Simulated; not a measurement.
# MgTl2O2: a trial structure relaxed

Where does MgTl2O2 go from the start given, ThCr2Si2 type (I4/mmm, No. 139)?

Program: an electronic-structure code. Level of theory: DFT PBE, scalar-relativistic, plane waves, PAW. These are calculated values, not measurements.

## Step 1: Starting point

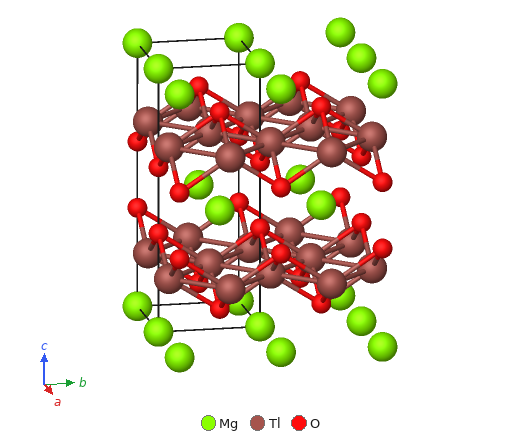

The starting structure, seen slightly off an axis (magnesium green, thallium brown, oxygen red). 2×2×1 cells are drawn. Atoms on the faces are drawn again on the opposite ones. The cell drawn here is the conventional one.

Coordinates:

```cif
data_structure
_symmetry_space_group_name_H-M 'I4/mmm'
_symmetry_Int_Tables_number 139
_cell_length_a 4.0947
_cell_length_b 4.0947
_cell_length_c 10.7436
_cell_angle_alpha 90.000
_cell_angle_beta 90.000
_cell_angle_gamma 90.000
_cell_volume 180.14
loop_
_atom_site_label
_atom_site_type_symbol
_atom_site_symmetry_multiplicity
_atom_site_Wyckoff_symbol
_atom_site_fract_x
_atom_site_fract_y
_atom_site_fract_z
_atom_site_occupancy
Mg1 Mg 2 a 0.00000 0.00000 0.00000 1
Tl1 Tl 4 d 0.50000 0.00000 0.25000 1
O1 O 4 e 0.50000 0.50000 0.12600 1
```

## Step 2: A first look at the start

Contents of input.yaml:

```yaml
crystal:
  lattice:
    - [-2.0473745436, 2.0473745436, 5.3718242976]
    - [2.0473745436, -2.0473745436, 5.3718242976]
    - [2.0473745436, 2.0473745436, -5.3718242976]
  atoms:
    - { symbol: Mg, position: [0.0, 0.0, 0.0] }
    - { symbol: Tl, position: [0.25, 0.75, 0.5] }
    - { symbol: Tl, position: [0.75, 0.25, 0.5] }
    - { symbol: O, position: [0.626, 0.626, 0.0] }
    - { symbol: O, position: [0.374, 0.374, 0.0] }
basis:
  ecutwfc: 420
kpoints:
  mp_grid: { grid: [6, 6, 6] }
hamiltonian:
  xc: pbe
scf:
  occupations: { method: gaussian, width: 0.1 }
  lower_state_search: "off"
output:
  forces: true
  stress: true
  eigenvalues: true
```

On the command line:

```
$ dft run input.yaml --threads 1 --pin off --max-ram 2560MiB --backend cpu --events-out ev --progress --plain --runs-dir out
```

Output, cut to the lines that bear on the results:

```text
Warning: RAYON_NUM_THREADS=1 ignored (pool sized by the plan → 1); use --threads N
[...]
Pseudopotentials: kind: paw
Pseudopotential: Mg, paw, valence charge 10, recommended cutoff 420 eV (normal), Mg.paw
Pseudopotential: Tl, paw, valence charge 13, recommended cutoff 420 eV (normal), Tl.paw
Pseudopotential: O, paw, valence charge 6, recommended cutoff 420 eV (normal), O.paw
Functional definition: PBE
[...]
Crystal: 5 atoms, lattice volume = 90.069 Å³
Basis set: ecut = 420 eV, 1749 PW (Γ), FFT grids on a1+a3, a2+a3, a3, exchange–correlation on 60×60×90 points (8 copies of the dense FFT grid, shifted against one another)
Bands: 29, of which v1, the nominal top of the filled ones, is band 24 counted from 1 (23 counted from 0)
[...]
SCF converged after 8 iterations
Free energy (F): -25941.083832 eV
[...]
E sigma→0 (E₀):  -25941.074469 eV
Entropy (-TS):   -0.018727 eV (-3.745 meV/atom)
Fermi energy:    9.282047 eV
[...]
--- Forces (eV/Å), atoms counted from 1 ---
  atom   1  Mg    -0.00000000    -0.00000000     0.00000000
  atom   2  Tl    -0.00000000    -0.00000000     0.00000000
  atom   3  Tl     0.00000000    -0.00000000     0.00000000
  atom   4  O     -0.00000000    -0.00000000    -0.11182278
  atom   5  O      0.00000000     0.00000000     0.11182278
[...]
--- Stress (GPa, compression-positive) ---
       11.931714       0.000000       0.000000
        0.000000      11.931714       0.000000
        0.000000       0.000000       6.097101
  P = ⅓ Tr σ = 9.9868 GPa (99.868 kbar)
--- Band table (eV; the first three rows and the last of 30) ---
[...]
```

Wall time 4.8 s (1 thread of Arm Neoverse V1, shared host); peak memory 0.36 GiB.

From the probe: pressure 10.0 GPa, largest force 0.11 eV/Å, gap on this mesh none (metal). Stress or forces are large, so a loose relaxation on a coarse mesh comes first.

## Step 3: Coarse relaxation

Changes to input.yaml since step 2:

```diff
@@ -24 +24,6 @@
   eigenvalues: true
+relax:
+  adjacent_minimum: "off"
+  f_tol: 0.04
+  max_steps: 70
+  cell: { stress_tol: 0.4 }
```

On the command line:

```
$ dft run input.yaml --threads 1 --pin off --max-ram 2560MiB --backend cpu --events-out ev --progress --plain --runs-dir out
```

Output:

```text
Warning: RAYON_NUM_THREADS=1 ignored (pool sized by the plan → 1); use --threads N
basis.fft_grid_basis auto: the FFT boxes are laid along the combinations [[1, 0, 1], [0, 1, 1], [0, 0, 1]] of the cell's own vectors, 4.095, 4.095 and 6.102 Å long. The dense box has 30×30×45 points. Along the cell's own vectors, as sized, it would have 45×45×45, 2.25 times as many. Of the 16 symmetry operations that the crystal satisfies within crystal.symmetry.tolerance (time reversal apart; of a slab, those that keep its plane) the dense box along the cell's own vectors carries 16, and the one as laid loses 12 of those. basis.fft_grid_basis: typed keeps the cell's own vectors: state it where this run's energies or levels are differenced outside the engine with another run's, or held beside a run that keeps those vectors.
Engine: dft, aarch64-unknown-linux-gnu
[... 5 set-up lines as earlier in the session ...]
  parameter kappa = 0.804
  parameter beta = 0.06672455060314922
  exchange = pbe_x(kappa = kappa, mu = beta*pi^2/3)
  correlation = pbe_c(beta = beta)
Crystal: 5 atoms, lattice volume = 90.069 Å³
Basis set: ecut = 420 eV, 1749 PW (Γ), FFT grids on a1+a3, a2+a3, a3, exchange–correlation on 60×60×90 points (8 copies of the dense FFT grid, shifted against one another)
Bands: 29, of which v1, the nominal top of the filled ones, is band 24 counted from 1 (23 counted from 0)
Symmetry: 16 space group operations
Space group: I4/mmm (ITA 139), of the structure as read, at distance tolerance 4.5e-5 Å
k-points: 30 of 216
Non-local potential: Mg, projectors of the file, l = 0: 3, l = 1: 2, l = 2: 1
Non-local potential: Tl, projectors of the file, l = 0: 2, l = 1: 2, l = 2: 2, l = 3: 1
Non-local potential: O, projectors of the file, l = 0: 2, l = 1: 2, l = 2: 1
PAW form: soft (Blöchl's): semilocal exchange-correlation on the pseudo side does not see the compensation charge
PAW one-centre angular grid: Mg, 110 points (default); XC on 64 Gauss nodes
PAW one-centre angular grid: Tl, 590 points (default); XC on 64 Gauss nodes
PAW one-centre angular grid: O, 110 points (default); XC on 64 Gauss nodes
Initial density: superposition of atomic densities (neutral atoms: chi_scale 0, normalization atom), corrected by the library's trained network
Initial wavefunctions: pseudopotential atomic-orbital guess
Functional: x = pbe(κ = 0.804, μ = 0.2195149727645171), c = pbe(β = 0.06672455060314922)
SCF iter   1: F=—  HF=-25941.090096 eV  |F-HF|=—  |Δ(HF+E_count)|=         —  Δρ=8.02e-3  dr2=3.19e-2  ethr=1.77e-3  ⟨swp⟩=5.8  Hψ=3910  notcnv=0
preconditioner: auto → Kerker (q_TF=auto, 2.457 Å⁻¹)  [metal: Δε(μ)=0.063 eV  Ē_g=11.641 eV  σ=0.100 eV  W_gap=0.32  n_scr=24 (ndim 8)  ℏωp=24.7 eV  f_vac=0.002  D(μ)=4.05/eV (n_scr^D=32)]
SCF iter   2: F=—  HF=-25941.085759 eV  |F-HF|=—  |Δ(HF+E_count)|=   4.34e-3  Δρ=3.95e-3  dr2=1.06e-2  ethr=6.64e-5  ⟨swp⟩=1.0  Hψ=1111  notcnv=0
SCF iter   3: F=—  HF=-25941.084090 eV  |F-HF|=—  |Δ(HF+E_count)|=   1.67e-3  Δρ=7.21e-4  dr2=1.43e-3  ethr=2.20e-5  ⟨swp⟩=1.7  Hψ=971  notcnv=0
SCF iter   4: F=—  HF=-25941.083863 eV  |F-HF|=—  |Δ(HF+E_count)|=   2.26e-4  Δρ=2.80e-4  dr2=1.28e-4  ethr=2.98e-6  ⟨swp⟩=2.6  Hψ=1435  notcnv=0
SCF iter   5: F=—  HF=-25941.083830 eV  |F-HF|=—  |Δ(HF+E_count)|=   3.37e-5  Δρ=1.03e-4  dr2=1.68e-5  ethr=2.66e-7  ⟨swp⟩=2.0  Hψ=1577  notcnv=0
SCF iter   6: F=—  HF=-25941.083831 eV  |F-HF|=—  |Δ(HF+E_count)|=   1.56e-6  Δρ=3.95e-5  dr2=2.53e-6  ethr=3.49e-8  ⟨swp⟩=2.0  Hψ=1019  notcnv=0
SCF iter   7: F=—  HF=-25941.083832 eV  |F-HF|=—  |Δ(HF+E_count)|=   7.37e-7  Δρ=1.14e-5  dr2=1.74e-7  ethr=5.28e-9  ⟨swp⟩=2.0  Hψ=1069  notcnv=0
SCF iter   8: F=-25941.083832 eV  HF=-25941.083832 eV  |F-HF|=2.51e-9  |Δ(HF+E_count)|=   2.84e-8  Δρ=2.34e-6  dr2=8.65e-9  ethr=2.08e-10  ⟨swp⟩=4.4  Hψ=3130  notcnv=0
SCF 1 converged in 8 iterations: F = -25941.083832 eV  dr2 = 8.65e-9
relax step   1: F+E_penalty+E_count = -25941.08383206 eV  Δ(F+E_penalty+E_count) = +0.000e0 eV  max|allowed force component| = 1.118e-1 eV/Å  Δτ_max = 0.0000 Å  P = +9.987 GPa  Ω = 90.069 Å³  (8 SCF iters, dr2 threshold 1.00e-7 eV, accepted)
[... from here on, the SCF cycles and remarks between the steps are left out ...]
relax step   2: F+E_penalty+E_count = -25941.50143928 eV  Δ(F+E_penalty+E_count) = -4.176e-1 eV  max|allowed force component| = 4.587e-1 eV/Å  Δτ_max = 0.0493 Å  P = +1.616 GPa  Ω = 100.912 Å³  energy of the carried Pulay correction = -1.802e-2 eV  (8 SCF iters, dr2 threshold 5.00e-7 eV, accepted)
relax step   3: F+E_penalty+E_count = -25941.66732451 eV  Δ(F+E_penalty+E_count) = -1.659e-1 eV  max|allowed force component| = 4.529e-1 eV/Å  Δτ_max = 0.1367 Å  P = -0.613 GPa  Ω = 107.456 Å³  energy of the carried Pulay correction = -2.795e-2 eV  (8 SCF iters, dr2 threshold 5.00e-7 eV, accepted)
relax step   4: F+E_penalty+E_count = -25941.78970607 eV  Δ(F+E_penalty+E_count) = -1.224e-1 eV  max|allowed force component| = 2.415e-1 eV/Å  Δτ_max = 0.1926 Å  P = -1.335 GPa  Ω = 111.690 Å³  energy of the carried Pulay correction = -3.403e-2 eV  (7 SCF iters, dr2 threshold 5.00e-7 eV, accepted)
relax step   5: F+E_penalty+E_count = -25941.82986529 eV  Δ(F+E_penalty+E_count) = -4.016e-2 eV  max|allowed force component| = 7.737e-2 eV/Å  Δτ_max = 0.1103 Å  P = -0.621 GPa  Ω = 111.466 Å³  energy of the carried Pulay correction = -3.372e-2 eV  (6 SCF iters, dr2 threshold 5.00e-7 eV, accepted)
relax step   6: F+E_penalty+E_count = -25941.85354592 eV  Δ(F+E_penalty+E_count) = -2.368e-2 eV  max|allowed force component| = 3.910e-2 eV/Å  Δτ_max = 0.0796 Å  P = -0.362 GPa  Ω = 110.477 Å³  energy of the carried Pulay correction = -3.232e-2 eV  (6 SCF iters, dr2 threshold 5.00e-7 eV, accepted)
relax step   7: F+E_penalty+E_count = -25941.92495540 eV  Δ(F+E_penalty+E_count) = -7.141e-2 eV  max|allowed force component| = 1.828e-1 eV/Å  Δτ_max = 0.1007 Å  P = -0.505 GPa  Ω = 108.097 Å³  energy of the carried Pulay correction = -2.889e-2 eV  (6 SCF iters, dr2 threshold 5.00e-7 eV, accepted)
relax step   8: F+E_penalty+E_count = -25942.15434935 eV  Δ(F+E_penalty+E_count) = -2.294e-1 eV  max|allowed force component| = 6.813e-1 eV/Å  Δτ_max = 0.1141 Å  P = -1.330 GPa  Ω = 105.377 Å³  energy of the carried Pulay correction = -2.487e-2 eV  (7 SCF iters, dr2 threshold 5.00e-7 eV, accepted)
relax step   9: F+E_penalty+E_count = -25942.69132203 eV  Δ(F+E_penalty+E_count) = -5.370e-1 eV  max|allowed force component| = 1.327e0 eV/Å  Δτ_max = 0.1315 Å  P = -1.916 GPa  Ω = 101.866 Å³  energy of the carried Pulay correction = -1.951e-2 eV  (7 SCF iters, dr2 threshold 5.00e-7 eV, accepted)
relax step  10: F+E_penalty+E_count = -25943.48482637 eV  Δ(F+E_penalty+E_count) = -7.935e-1 eV  max|allowed force component| = 1.710e0 eV/Å  Δτ_max = 0.1366 Å  P = -1.588 GPa  Ω = 97.857 Å³  energy of the carried Pulay correction = -1.315e-2 eV  (6 SCF iters, dr2 threshold 5.00e-7 eV, accepted)
relax step  11: F+E_penalty+E_count = -25944.08012227 eV  Δ(F+E_penalty+E_count) = -5.953e-1 eV  max|allowed force component| = 1.619e0 eV/Å  Δτ_max = 0.1877 Å  P = -5.454 GPa  Ω = 102.183 Å³  energy of the carried Pulay correction = -2.000e-2 eV  (6 SCF iters, dr2 threshold 5.00e-7 eV, accepted)
relax step  12: F+E_penalty+E_count = -25944.41278790 eV  Δ(F+E_penalty+E_count) = -3.327e-1 eV  max|allowed force component| = 6.513e-1 eV/Å  Δτ_max = 0.1633 Å  P = +2.733 GPa  Ω = 94.675 Å³  energy of the carried Pulay correction = -7.913e-3 eV  (6 SCF iters, dr2 threshold 5.00e-7 eV, accepted)
relax step  13: F+E_penalty+E_count = -25944.49551166 eV  Δ(F+E_penalty+E_count) = -8.272e-2 eV  max|allowed force component| = 1.235e-1 eV/Å  Δτ_max = 0.1387 Å  P = +2.593 GPa  Ω = 99.799 Å³  energy of the carried Pulay correction = -1.627e-2 eV  (6 SCF iters, dr2 threshold 5.00e-7 eV, accepted)
relax step  14: F+E_penalty+E_count = -25944.61285735 eV  Δ(F+E_penalty+E_count) = -1.173e-1 eV  max|allowed force component| = 6.777e-2 eV/Å  Δτ_max = 0.1660 Å  P = +0.513 GPa  Ω = 107.892 Å³  energy of the carried Pulay correction = -2.859e-2 eV  (6 SCF iters, dr2 threshold 5.00e-7 eV, accepted)
relax step  15: F+E_penalty+E_count = -25944.76001035 eV  Δ(F+E_penalty+E_count) = -1.472e-1 eV  max|allowed force component| = 3.264e-1 eV/Å  Δτ_max = 0.1708 Å  P = +1.023 GPa  Ω = 113.640 Å³  energy of the carried Pulay correction = -3.675e-2 eV  (6 SCF iters, dr2 threshold 5.00e-7 eV, accepted)
relax step  16: F+E_penalty+E_count = -25944.92110999 eV  Δ(F+E_penalty+E_count) = -1.611e-1 eV  max|allowed force component| = 3.991e-1 eV/Å  Δτ_max = 0.0724 Å  P = +0.210 GPa  Ω = 118.014 Å³  energy of the carried Pulay correction = -4.266e-2 eV  (6 SCF iters, dr2 threshold 5.00e-7 eV, accepted)
relax step  17: F+E_penalty+E_count = -25945.08907402 eV  Δ(F+E_penalty+E_count) = -1.680e-1 eV  max|allowed force component| = 3.971e-1 eV/Å  Δτ_max = 0.1164 Å  P = +0.506 GPa  Ω = 122.231 Å³  energy of the carried Pulay correction = -4.814e-2 eV  (6 SCF iters, dr2 threshold 5.00e-7 eV, accepted)
relax step  18: F+E_penalty+E_count = -25945.21105697 eV  Δ(F+E_penalty+E_count) = -1.220e-1 eV  max|allowed force component| = 5.716e-1 eV/Å  Δτ_max = 0.1458 Å  P = +0.652 GPa  Ω = 127.238 Å³  energy of the carried Pulay correction = -5.437e-2 eV  (8 SCF iters, dr2 threshold 5.00e-7 eV, accepted)
relax step  19: F+E_penalty+E_count = -25945.32444363 eV  Δ(F+E_penalty+E_count) = -1.134e-1 eV  max|allowed force component| = 1.109e-1 eV/Å  Δτ_max = 0.0628 Å  P = +0.280 GPa  Ω = 129.546 Å³  energy of the carried Pulay correction = -5.715e-2 eV  (7 SCF iters, dr2 threshold 5.00e-7 eV, accepted)
relax step  20: F+E_penalty+E_count = -25945.36028039 eV  Δ(F+E_penalty+E_count) = -3.584e-2 eV  max|allowed force component| = 1.413e-2 eV/Å  Δτ_max = 0.0710 Å  P = -0.176 GPa  Ω = 131.862 Å³  energy of the carried Pulay correction = -5.989e-2 eV  (6 SCF iters, dr2 threshold 5.00e-7 eV, accepted)
relax step  21: F+E_penalty+E_count = -25945.79670281 eV  Δ(F+E_penalty+E_count) = -4.364e-1 eV  max|allowed force component| = 2.912e-2 eV/Å  Δτ_max = 0.0000 Å  P = +3.646 GPa  Ω = 131.862 Å³  stress off target by 4.12e0 GPa  SCF on the basis re-selected at this cell (its energy is not comparable with the rows above)  (7 SCF iters)
relax step  22: F+E_penalty+E_count = -25945.94582496 eV  Δ(F+E_penalty+E_count) = -1.491e-1 eV  max|allowed force component| = 1.817e-4 eV/Å  Δτ_max = 0.0221 Å  P = +1.211 GPa  Ω = 142.743 Å³  energy of the carried Pulay correction = -1.863e-2 eV  (6 SCF iters, dr2 threshold 5.00e-7 eV, accepted)
relax step  23: F+E_penalty+E_count = -25945.95858621 eV  Δ(F+E_penalty+E_count) = -1.276e-2 eV  max|allowed force component| = 2.291e-2 eV/Å  Δτ_max = 0.0027 Å  P = +0.053 GPa  Ω = 148.629 Å³  energy of the carried Pulay correction = -3.370e-2 eV  (6 SCF iters, dr2 threshold 5.00e-7 eV, accepted)
relax step  24: F+E_penalty+E_count = -25945.99729899 eV  Δ(F+E_penalty+E_count) = -3.871e-2 eV  max|allowed force component| = 2.186e-2 eV/Å  Δτ_max = 0.0000 Å  P = +0.153 GPa  Ω = 148.629 Å³  stress off target by 3.22e-1 GPa  SCF on the basis re-selected at this cell (its energy is not comparable with the rows above)  (7 SCF iters)
basis re-selected at this cell: Δ(F+E_penalty+E_count) = -3.871e-2 eV, ΔP = +0.100 GPa vs the last step (what re-selecting the basis moved, of the pressure what is left beyond the Pulay correction that the steps carried, after the strain that the cell walked since its last selection, with what the two solves' SCF thresholds leave and, on support functions, any second-order correction that the steps lacked; it is no measure of the basis error at this ecutwfc). The dense FFT grid was sized anew with the basis: this SCF ran on 36×36×48 points, the steps before it on 32×32×48, so part of this shift can come from that change (see relax.cell in the input reference). This SCF's stress stands 3.22e-1 GPa from its target on what of the cell is left free (relax.cell.stress_tol is 4.00e-1 GPa) and its largest allowed force component is 2.19e-2 eV/Å (relax.f_tol is 4.00e-2 eV/Å): within both
SCF converged after 7 iterations
Free energy (F): -25945.997299 eV
Harris-Foulkes:  -25945.997299 eV  (|F-HF|=8.66e-10)
Internal energy: -25945.995890 eV  (E = F + TS)
E sigma→0 (E₀):  -25945.996595 eV
Entropy (-TS):   -0.001409 eV (-0.282 meV/atom)
Fermi energy:    3.967808 eV
--- Per-component energies (eV) ---
  E_band       = -533.030267
  E_kinetic    = 1086.303832
  E_local      = -5732.217627  (includes V_loc(G=0)·N_el)
  E_nonlocal   = 827.185378
  E_hartree    = 2215.811764
  E_xc         = -637.931761
  E_vxc        = -508.947956  (∫ρ·V_xc dr)
  E_paw        = -20931.781724  (= ΣΔE_a)
  E_vpaw       = -636.982992  (= ΣTr[D̂ρ^β])
  E_aug_tail   = 0.004762  (compensation charges beyond the density's cutoff)
  E_ewald      = -2773.370514
  E_smearing   = -0.001409  (= −TS)
  E_closure    = -0.000000  (closes the sum)
  Σ components = -25945.997299   (vs F -25945.997299, Δ=0.00e0)
--- Forces (eV/Å), atoms counted from 1 ---
  atom   1  Mg    -0.00000000     0.00000000    -0.00000000
  atom   2  Tl     0.00000000    -0.00000000     0.00000000
  atom   3  Tl     0.00000000     0.00000000     0.00000000
  atom   4  O      0.00000000     0.00000000     0.02185736
  atom   5  O      0.00000000     0.00000000    -0.02185736
  max |Σ_I F_I| component: 3.47e-18 eV/Å
--- Stress (GPa, compression-positive) ---
        0.322298       0.000000       0.000000
        0.000000       0.322298       0.000000
        0.000000       0.000000      -0.185673
  P = ⅓ Tr σ = 0.1530 GPa (1.530 kbar)
--- Band table (eV; the first three rows and the last of 30) ---
  k-point 0: bands = ["-71.1217", "-37.9774", "-37.9774", "-37.6995", "-12.7221", "-12.5188", "-6.8406", "-6.7523", "-6.6818", "-6.6818", "-6.5471", "-6.5237", "-6.5221", "-6.5221", "-6.3511", "-6.2275", "-2.0271", "1.1399", "1.2497", "1.2497", "1.3018", "1.8507", "1.9300", "1.9300", "5.4492", "6.0813", "7.1459", "7.8871", "7.8871"]
[... 3 lines left out ...]
--- Relaxed structure (22 steps of the walk, 22 accepted, 2 SCFs on fresh bases) ---
  F+E_penalty+E_count = -25945.99729899 eV   max|allowed force component| = 2.186e-2 eV/Å   (the final SCF, on the basis selected at the relaxed cell)
  cell:  # Å, volume = 148.6289 Å³
    - [-2.489044876243478, 2.489044876243478, 5.997606242385375]
    - [2.489044876243478, -2.489044876243478, 5.997606242385375]
    - [2.489044876243478, 2.489044876243478, -5.997606242385375]
  atoms:
    - { symbol: Mg, position: [1.824554768786441e-18, 1.824554768786441e-18, -4.985010052579067e-34] }
    - { symbol: Tl, position: [0.24999999999999997, 0.7499999999999999, 0.49999999999999994] }
    - { symbol: Tl, position: [0.7499999999999999, 0.24999999999999997, 0.49999999999999994] }
    - { symbol: O, position: [0.8461971377882707, 0.8461971377882707, 6.407445260898413e-34] }
    - { symbol: O, position: [0.15380286221172895, 0.15380286221172895, 1.808109553145899e-34] }
```

It took 2.4 min on 1 thread of Arm Neoverse V1, shared host; peak memory 0.44 GiB.

Relaxation path:

| step | E - E(step 1) (eV/cell) | largest force component (eV/Å) | pressure (GPa) | volume (Å³) |
| --- | --- | --- | --- | --- |
| 1 | 0.0000 | 0.1118 | 9.99 | 90.07 |
| 2 | -0.4176 | 0.4587 | 1.62 | 100.91 |
| 3 | -0.5835 | 0.4529 | -0.61 | 107.46 |
| 4 | -0.7059 | 0.2415 | -1.34 | 111.69 |
| 5 | -0.7460 | 0.0774 | -0.62 | 111.47 |
| 6 | -0.7697 | 0.0391 | -0.36 | 110.48 |
| 7 | -0.8411 | 0.1828 | -0.50 | 108.10 |
| 8 | -1.0705 | 0.6813 | -1.33 | 105.38 |
| 9 | -1.6075 | 1.3269 | -1.92 | 101.87 |
| 10 | -2.4010 | 1.7096 | -1.59 | 97.86 |
| 11 | -2.9963 | 1.6192 | -5.45 | 102.18 |
| 12 | -3.3290 | 0.6513 | 2.73 | 94.68 |
| 13 | -3.4117 | 0.1235 | 2.59 | 99.80 |
| 14 | -3.5290 | 0.0678 | 0.51 | 107.89 |
| 15 | -3.6762 | 0.3264 | 1.02 | 113.64 |
| 16 | -3.8373 | 0.3991 | 0.21 | 118.01 |
| 17 | -4.0052 | 0.3971 | 0.51 | 122.23 |
| 18 | -4.1272 | 0.5716 | 0.65 | 127.24 |
| 19 | -4.2406 | 0.1109 | 0.28 | 129.55 |
| 20 | -4.2764 | 0.0141 | -0.18 | 131.86 |
| 21 | -4.7129 | 0.0291 | 3.65 | 131.86 |
| 22 | -4.8620 | 0.0002 | 1.21 | 142.74 |
| 23 | -4.8748 | 0.0229 | 0.05 | 148.63 |
| 24 | -4.9135 | 0.0219 | 0.15 | 148.63 |

Step 1 is the start. Steps 21, 24 each repeat the geometry before them on a plane-wave basis chosen anew, so the energy can jump there without any move.

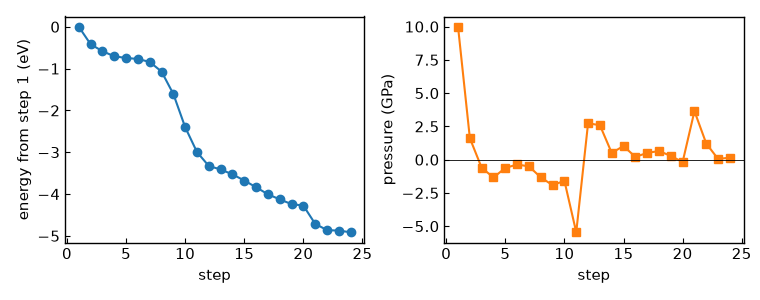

Energy and pressure along the relaxation.

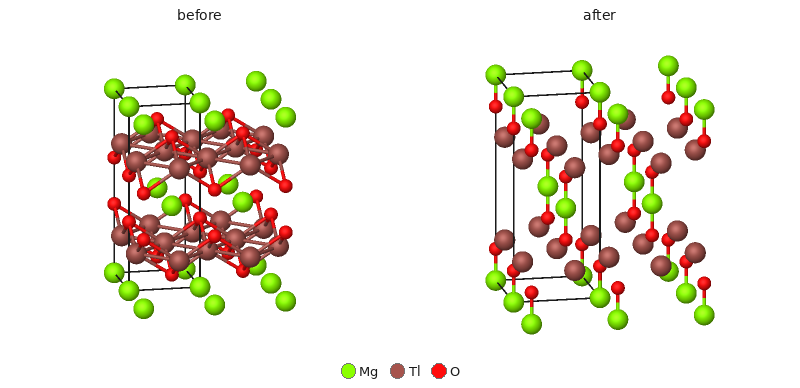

The structure before (left) and after (right) the relaxation, drawn at the same scale.

Lengths and angles in the start's conventional setting:

|  | before | after | change |
| --- | --- | --- | --- |
| a (Å) | 4.095 | 4.978 | +21.6 % |
| b (Å) | 4.095 | 4.978 | +21.6 % |
| c (Å) | 10.744 | 11.995 | +11.6 % |
| volume (Å³/atom) | 18.01 | 29.73 | +65.0 % |
| shortest distance (Å) | 2.443 | 1.845 | -24.5 % |
| space group (0.01 Å) | I4/mmm | I4/mmm | same |

The run keeps the 16 symmetry operations of the start, so it could not have lowered the symmetry.

(Part 1 of 2 ends here.)
